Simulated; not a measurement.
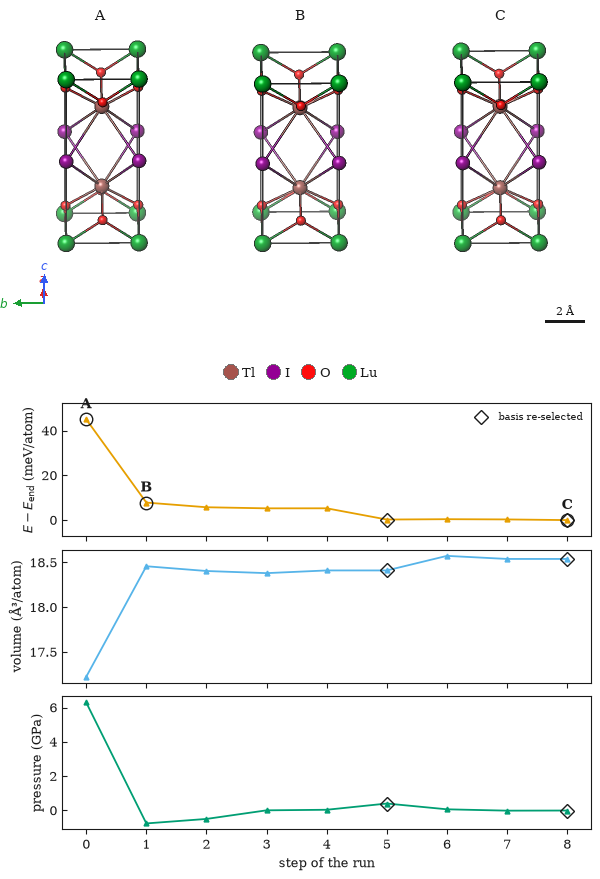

Frames of a relaxation of solid LuTl₂IO₄ (a generated structure, set up in P4/mmm), marked on the history of the run. Style: ball-and-stick. Shown: the cell of the calculation, from a free direction.

The start is a swapped structure.

These are results of DFT, PAW plane waves, PBE, not measurements. Settings: plane-wave cutoff 420 eV; k-point mesh 8 × 8 × 4; occupations fermi dirac; smearing width 0.0108 eV; no spin polarisation; cell and atoms relaxed; force threshold 0.03 eV/Å; at most 60 steps.

**Describe the path.**

The energy falls by 45.1 meV per atom in 6 accepted moves (8 points after the start). The largest force component goes from 0.22 to 0.022 eV/Å. Pressure: 6.29 GPa at the start and 0.00 GPa at the end. The SCF was repeated twice at an unchanged geometry on a basis and grid sized afresh for the cell, which shifted the energy by 5.0 meV per atom at most. The largest moves relative to the cell, 0.092 Å, are those of Tl atoms. By element the largest moves are Tl 0.092 Å, O 0.020 Å. I and Lu stay in place. The drawn cell changes as follows: a = b 3.823 → 4.002 Å (+4.7 %), c 9.426 → 9.262 Å (−1.7 %); the volume changes by +7.6 %. Among the contacts that change: I–Tl 3.542 → 3.673 Å, Lu–O 2.323 → 2.395 Å, O–Tl 2.208 → 2.225 Å. Bond angles that change, for instance: O–Tl–O 120.0° → 128.1°, Tl–O–Tl 120.0° → 128.1°, O–Tl–O 75.5° → 79.0°. The space group stays P4/mmm (No. 123). Cost: 2.7 min on 2 threads of Arm Neoverse V2 (shared host), peak memory 0.66 GiB. From step 0 to 1: Tl atoms move most (0.07 Å), volume +7.2 %, energy −37.2 meV per atom. From step 1 to 8: Tl atoms move most (0.02 Å), volume +0.4 %, energy −7.8 meV per atom.

| step | E − E(0), meV/atom | largest force component, eV/Å | pressure, GPa | volume, Å³/atom | note |
| --- | --- | --- | --- | --- | --- |
| 0 | 0.00 | 0.2249 | 6.29 | 17.223 |  |
| 1 | -37.22 | 0.2410 | -0.76 | 18.458 |  |
| 2 | -39.31 | 0.1778 | -0.49 | 18.405 |  |
| 3 | -39.80 | 0.0420 | 0.01 | 18.381 |  |
| 4 | -39.79 | 0.0148 | 0.04 | 18.411 |  |
| 5 | -44.81 | 0.0173 | 0.40 | 18.411 | same geometry, new basis |
| 6 | -44.66 | 0.0508 | 0.07 | 18.574 |  |
| 7 | -44.76 | 0.0219 | -0.01 | 18.540 |  |
| 8 | -45.06 | 0.0223 | 0.00 | 18.540 | same geometry, new basis |
